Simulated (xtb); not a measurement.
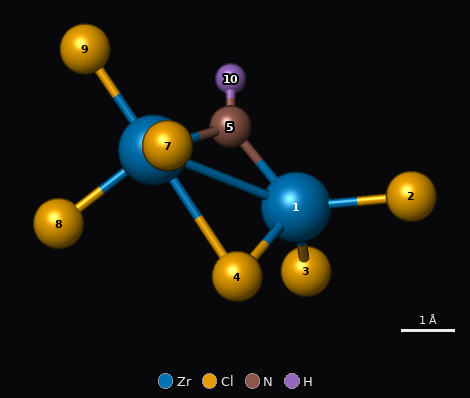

Fig. 1: The structure as given in the input (ball-and-stick view, seen at a tilt; atoms are numbered from 1 in the order of the input). Sticks mark near contacts. Bond lengths as drawn: Cl–Zr 2.27 to 2.87 Å, H–N 1.03 Å, N–Zr 1.97 to 2.06 Å and Zr–Zr 3.27 Å.

**Geometry relaxation of Zr$_{2}$NHCl$_{6}$ (part 1 of 3)**

- system: Zr$_{2}$NHCl$_{6}$ ([(Cl)3Zr]2NH)
- method: GFN2-xTB, GBSA solvent toluene (xtb 6.7.1)

The geometry was optimised with GFN2-xTB.

Input (coord)
```
$coord
      3.366622680066      0.414020096644     -0.397258225919  zr
      5.551542922619      3.975794793600     -1.384526742468  cl
      6.512789910433     -2.492624347426     -0.086228203067  cl
      1.572365519256      0.957391946519      3.623360871357  cl
      0.161325919259     -0.411336685547     -2.086125360758  n
     -2.703990214466     -0.292302836957      0.545715110269  zr
     -4.520205992844      3.298082313526      2.109425683875  cl
     -3.582977424074     -3.301030286280      3.515929941172  cl
     -6.162718145846     -1.306972382314     -1.885001809314  cl
     -0.194755174404     -0.841041509026     -3.955329059670  h
$end
```

File detailed.inp
```
$gbsa
   gbsagrid=extreme
$end
```

Launch command:
```bash
xtb coord --gfn 2 -o -I detailed.inp --gbsa toluene | tee out.txt
```

The program's output
```
* xtb version 6.7.1
   ID    Z sym.   atoms
    1   40 zr     1, 6
    2   17 cl     2-4, 7-9
    3    7 n      5
    4    1 h      10

           -------------------------------------------------
          |                Calculation Setup                |
           -------------------------------------------------

          program call               : xtb coord --gfn 2 -o -I detailed.inp --gbsa toluene
          coordinate file            : coord
          omp threads                :                     1

           -------------------------------------------------
          |                 G F N 2 - x T B                 |
           -------------------------------------------------

      * Hamiltonian:
        H0-scaling (s, p, d)           1.850000    2.230000    2.230000
        zeta-weighting                 0.500000
      * Dispersion:
        s8                             2.700000
        a1                             0.520000
        a2                             5.000000
        s9                             5.000000
      * Repulsion:
        kExp                           1.500000    1.000000
        rExp                           1.000000
      * Coulomb:
        alpha                          2.000000
        third order                    shell-resolved
        anisotropic                    true
        a3                             3.000000
        a5                             4.000000
        cn-shift                       1.200000
        cn-exp                         4.000000
        max-rad                        5.000000

      * Solvation model:               GBSA
        Solvent                        toluene
        Parameter file                 internal GFN2-xTB/GBSA
        Dielectric constant                7.0000E+00
        Reference state                gsolv [1 M gas/solution]
        Free energy shift                  4.5239E-03 Eh       2.8388E+00 kcal/mol
        Temperature                        2.9815E+02 K
        Density                            8.6700E-01 kg/L
        Solvent mass                       9.2140E+01 g/mol
        Interaction kernel             Still
        Born radius scaling (c1)           1.5686E+00
        Born radii integrator          GBOBC
        Born offset                        0.0000E+00 a0       0.0000E+00 AA
        H-bond correction              false
        Ion screening                  false
        Surface tension                    1.0000E-05 Eh       1.5569E+01 dyn/cm
        Grid points                              5810 per atom

          ...................................................
          :                      SETUP                      :
          :.................................................:
          :  # basis functions                  85          :
          :  # atomic orbitals                  77          :
          :  # shells                           27          :
          :  # electrons                        56          :
          :  max. iterations                   250          :
          :  Hamiltonian                  GFN2-xTB          :
          :  restarted?                      false          :
          :  GBSA solvation                   true          :
          :  PC potential                    false          :
          :  electronic temp.          300.0000000     K    :
          :  accuracy                    1.0000000          :
          :  -> integral cutoff          0.2500000E+02      :
          :  -> integral neglect         0.1000000E-07      :
          :  -> SCF convergence          0.1000000E-05 Eh   :
          :  -> wf. convergence          0.1000000E-03 e    :
          :  Broyden damping             0.4000000          :
          :  net charge                          0          :
          :  unpaired electrons                  0          :
          ...................................................

 iter      E             dE          RMSdq      gap      omega  full diag
   1    -34.0441696 -0.340442E+02  0.111E+01    0.56       0.0  T
   2    -34.3612216 -0.317052E+00  0.909E+00    2.94       1.0  T
   3    -34.4668168 -0.105595E+00  0.556E+00    2.88       1.0  T
   4    -34.1340817  0.332735E+00  0.929E+00    0.58       1.0  T
   5    -34.5017075 -0.367626E+00  0.958E-01    2.23       1.0  T
   6    -34.5007048  0.100266E-02  0.989E-01    2.53       1.0  T
   7    -34.5021068 -0.140206E-02  0.787E-01    2.45       1.0  T
   8    -34.5042689 -0.216200E-02  0.279E-01    2.26       1.0  T
   9    -34.5046007 -0.331822E-03  0.534E-02    2.18       1.0  T
  10    -34.5045963  0.433357E-05  0.530E-02    2.19       1.0  T
  11    -34.5046053 -0.900159E-05  0.203E-02    2.18       1.6  T
  12    -34.5046067 -0.136638E-05  0.915E-03    2.18       3.5  T
  13    -34.5046062  0.485417E-06  0.144E-02    2.17       2.2  T
  14    -34.5046067 -0.522923E-06  0.769E-03    2.17       4.1  T
  15    -34.5046069 -0.196444E-06  0.317E-03    2.18      10.0  T
  16    -34.5046070 -0.147598E-07  0.148E-03    2.18      21.4  T
  17    -34.5046070 -0.872858E-08  0.620E-04    2.18      51.0  T
  18    -34.5046070  0.169514E-09  0.296E-04    2.18     106.7  T

   *** convergence criteria satisfied after 18 iterations ***

         #    Occupation            Energy/Eh            Energy/eV
      -------------------------------------------------------------
         1        2.0000           -1.1518200             -31.3426
       ...           ...                  ...                  ...
        22        2.0000           -0.4636345             -12.6161
        23        2.0000           -0.4605938             -12.5334
        24        2.0000           -0.4601949             -12.5225
        25        2.0000           -0.4540573             -12.3555
        26        2.0000           -0.4524194             -12.3110
        27        2.0000           -0.4373259             -11.9002
        28        2.0000           -0.4269333             -11.6174 (HOMO)
        29                         -0.3469390              -9.4407 (LUMO)
        30                         -0.3460997              -9.4179
        31                         -0.3408212              -9.2742
        32                         -0.3391667              -9.2292
        33                         -0.3304974              -8.9933
       ...                                ...                  ...
        77                          2.9734769              80.9124
      -------------------------------------------------------------
                  HL-Gap            0.0799944 Eh            2.1768 eV
             Fermi-level           -0.3869361 Eh          -10.5291 eV

 SCC (total)                   0 d,  0 h,  0 min,  0.089 sec
 SCC setup                      ...        0 min,  0.003 sec (  3.782%)
 Dispersion                     ...        0 min,  0.000 sec (  0.079%)
 classical contributions        ...        0 min,  0.000 sec (  0.033%)
 integral evaluation            ...        0 min,  0.011 sec ( 12.016%)
 iterations                     ...        0 min,  0.058 sec ( 65.526%)
 molecular gradient             ...        0 min,  0.016 sec ( 18.108%)
 printout                       ...        0 min,  0.000 sec (  0.401%)

         :::::::::::::::::::::::::::::::::::::::::::::::::::::
         ::                     SUMMARY                     ::
         :::::::::::::::::::::::::::::::::::::::::::::::::::::
         :: total energy             -34.410230592399 Eh    ::
         :: total w/o Gsasa/hb       -34.397629110451 Eh    ::
         :: gradient norm              0.008192652515 Eh/a0 ::
         :: HOMO-LUMO gap              2.176757573546 eV    ::
         ::.................................................::
         :: SCC energy               -34.504536680878 Eh    ::
         :: -> isotropic ES            0.117166745765 Eh    ::
         :: -> anisotropic ES         -0.001796298755 Eh    ::
         :: -> anisotropic XC         -0.005695183926 Eh    ::
         :: -> dispersion             -0.013726660765 Eh    ::
         :: -> Gsolv                  -0.011185738025 Eh    ::
         ::    -> Gelec                0.001415743923 Eh    ::
         ::    -> Gsasa               -0.017125361820 Eh    ::
         ::    -> Ghb                  0.000000000000 Eh    ::
         ::    -> Gshift               0.004523879872 Eh    ::
         :: repulsion energy           0.094306088478 Eh    ::
         :: add. restraining           0.000000000000 Eh    ::
         :: total charge              -0.000000000000 e     ::
         :::::::::::::::::::::::::::::::::::::::::::::::::::::

      -----------------------------------------------------------
     |                   =====================                   |
     |                        A N C O P T                        |
     |                   =====================                   |
     |               Approximate Normal Coordinate               |
     |                Rational Function Optimizer                |
      -----------------------------------------------------------
      -----------------------------------------------------------
     |                   =====================                   |
     |                        A N C O P T                        |
     |                   =====================                   |
     |               Approximate Normal Coordinate               |
     |                Rational Function Optimizer                |
      -----------------------------------------------------------

          ...................................................
          :                      SETUP                      :
          :.................................................:
          :   optimization level            normal          :
          :   max. optcycles                   200          :
          :   ANC micro-cycles                  20          :
          :   degrees of freedom                24          :
          :.................................................:
          :   RF solver                   davidson          :
          :   write xtbopt.log                true          :
          :   linear?                        false          :
          :   energy convergence         0.5000000E-05 Eh   :
          :   grad. convergence          0.1000000E-02 Eh/α :
          :   maxmium RF displ.          1.0000000          :
          :   Hlow (freq-cutoff)         0.1000000E-01      :
          :   Hmax (freq-cutoff)         5.0000000          :
          :   S6 in model hess.         20.0000000          :
          ...................................................

generating ANC from exact Hessian ...
Using Lindh-Hessian (1995)
 Shifting diagonal of input Hessian by    1.0478914901005247E-002
 Lowest  eigenvalues of input Hessian
    0.010000    0.010095    0.000000    0.000000    0.010339    0.000000
    0.000000    0.000000    0.000000    0.010741    0.011042    0.011166
    0.011715    0.011856    0.011948    0.012388    0.012422    0.013142
 Highest eigenvalues
    0.125035    0.138852    0.143910    0.259990    0.493534    1.119855

........................................................................
.............................. CYCLE    1 ..............................
........................................................................

 iter      E             dE          RMSdq      gap      omega  full diag
   1    -34.5046070 -0.345046E+02  0.150E-04    2.18       0.0  T
   2    -34.5046070 -0.489919E-10  0.149E-04    2.18     211.9  T
   3    -34.5046070 -0.468532E-10  0.598E-05    2.18     528.6  T
     SCC iter.                  ...        0 min,  0.009 sec
     gradient                   ...        0 min,  0.020 sec
 * total energy  :   -34.4102306 Eh     change       -0.3737313E-09 Eh
   gradient norm :     0.0081907 Eh/α   predicted     0.0000000E+00 (-100.00%)
   displ. norm   :     0.0962318 α      lambda       -0.3803771E-03
   maximum displ.:     0.0570965 α      in ANC's #7, #16, #4, ...

........................................................................
.............................. CYCLE    2 ..............................
........................................................................

 iter      E             dE          RMSdq      gap      omega  full diag
   1    -34.5006585 -0.345007E+02  0.327E-01    2.15       0.0  T
   2    -34.5006670 -0.847420E-05  0.200E-01    2.15       1.0  T
   3    -34.5006690 -0.198405E-05  0.586E-02    2.14       1.0  T
   4    -34.5006703 -0.127137E-05  0.255E-02    2.15       1.2  T
   5    -34.5006711 -0.842171E-06  0.139E-02    2.14       2.3  T
   6    -34.5006714 -0.302409E-06  0.688E-03    2.15       4.6  T
   7    -34.5006715 -0.937010E-07  0.469E-03    2.15       6.7  T
   8    -34.5006716 -0.737078E-07  0.219E-03    2.15      14.4  T
   9    -34.5006716 -0.134612E-07  0.106E-03    2.15      29.8  T
  10    -34.5006716 -0.326043E-08  0.738E-04    2.15      42.9  T
  11    -34.5006716 -0.168200E-08  0.480E-04    2.15      65.9  T
     SCC iter.                  ...        0 min,  0.036 sec
     gradient                   ...        0 min,  0.018 sec
 * total energy  :   -34.4103561 Eh     change       -0.1255039E-03 Eh
   gradient norm :     0.0044815 Eh/α   predicted    -0.1919510E-03 (  52.94%)
   displ. norm   :     0.0501972 α      lambda       -0.1082010E-03
   maximum displ.:     0.0307375 α      in ANC's #13, #8, #10, ...

........................................................................
.............................. CYCLE    3 ..............................
........................................................................

 iter      E             dE          RMSdq      gap      omega  full diag
   1    -34.5007593 -0.345008E+02  0.168E-01    2.13       0.0  T
   2    -34.5007625 -0.321796E-05  0.120E-01    2.12       1.0  T
   3    -34.5007576  0.485240E-05  0.603E-02    2.14       1.0  T
   4    -34.5007656 -0.800909E-05  0.232E-02    2.12       1.4  T
   5    -34.5007658 -0.211271E-06  0.104E-02    2.13       3.0  T
   6    -34.5007660 -0.108067E-06  0.526E-03    2.12       6.0  T
   7    -34.5007660 -0.416432E-07  0.177E-03    2.12      17.9  T
   8    -34.5007660 -0.554839E-08  0.128E-03    2.12      24.8  T
   9    -34.5007660 -0.676156E-08  0.537E-04    2.12      58.9  T
  10    -34.5007660 -0.555836E-09  0.231E-04    2.12     136.6  T
     SCC iter.                  ...        0 min,  0.027 sec
     gradient                   ...        0 min,  0.018 sec
 * total energy  :   -34.4104006 Eh     change       -0.4453426E-04 Eh
   gradient norm :     0.0017760 Eh/α   predicted    -0.5423816E-04 (  21.79%)
   displ. norm   :     0.0549170 α      lambda       -0.3646081E-04
   maximum displ.:     0.0332534 α      in ANC's #13, #4, #12, ...

........................................................................
.............................. CYCLE    4 ..............................
........................................................................

 iter      E             dE          RMSdq      gap      omega  full diag
   1    -34.5018196 -0.345018E+02  0.205E-01    2.13       0.0  T
   2    -34.5018217 -0.206590E-05  0.126E-01    2.13       1.0  T
   3    -34.5018227 -0.102662E-05  0.244E-02    2.12       1.3  T
   4    -34.5018230 -0.272368E-06  0.176E-02    2.13       1.8  T
   5    -34.5018233 -0.344800E-06  0.107E-02    2.13       3.0  T
   6    -34.5018234 -0.124262E-06  0.730E-03    2.13       4.3  T
   7    -34.5018235 -0.892494E-07  0.213E-03    2.13      14.9  T
   8    -34.5018236 -0.126684E-07  0.146E-03    2.13      21.6  T
   9    -34.5018236 -0.859644E-08  0.705E-04    2.13      44.8  T
  10    -34.5018236 -0.108732E-08  0.305E-04    2.13     103.8  T
     SCC iter.                  ...        0 min,  0.028 sec
     gradient                   ...        0 min,  0.018 sec
 * total energy  :   -34.4103821 Eh     change        0.1851622E-04 Eh
   gradient norm :     0.0030007 Eh/α   predicted    -0.1825464E-04 (-198.59%)
   displ. norm   :     0.0234125 α      lambda       -0.4463366E-04
   maximum displ.:     0.0130252 α      in ANC's #4, #13, #6, ...

........................................................................
.............................. CYCLE    5 ..............................
........................................................................

 iter      E             dE          RMSdq      gap      omega  full diag
   1    -34.5013266 -0.345013E+02  0.643E-02    2.13       0.0  T
   2    -34.5013270 -0.410475E-06  0.402E-02    2.13       1.0  T
   3    -34.5013272 -0.230737E-06  0.114E-02    2.13       2.8  T
   4    -34.5013273 -0.481695E-07  0.647E-03    2.13       4.9  T
   5    -34.5013273 -0.304711E-07  0.367E-03    2.13       8.6  T
   6    -34.5013273 -0.956098E-08  0.248E-03    2.13      12.8  T
   7    -34.5013273 -0.118417E-07  0.132E-03    2.13      23.9  T
   8    -34.5013273 -0.329523E-08  0.645E-04    2.13      49.0  T
   9    -34.5013273 -0.121708E-08  0.210E-04    2.13     150.7  T
     SCC iter.                  ...        0 min,  0.024 sec
     gradient                   ...        0 min,  0.017 sec
 * total energy  :   -34.4104107 Eh     change       -0.2859431E-04 Eh
   gradient norm :     0.0010498 Eh/α   predicted    -0.2232853E-04 ( -21.91%)
   displ. norm   :     0.0276303 α      lambda       -0.9723168E-05
   maximum displ.:     0.0189226 α      in ANC's #13, #8, #6, ...
```

The xtb run behind this (10 atoms in its input) needed 0.54 s (wall time) on one thread of Intel Xeon at 2.5 GHz (Skylake/Cascade Lake). The host was shared with other jobs.
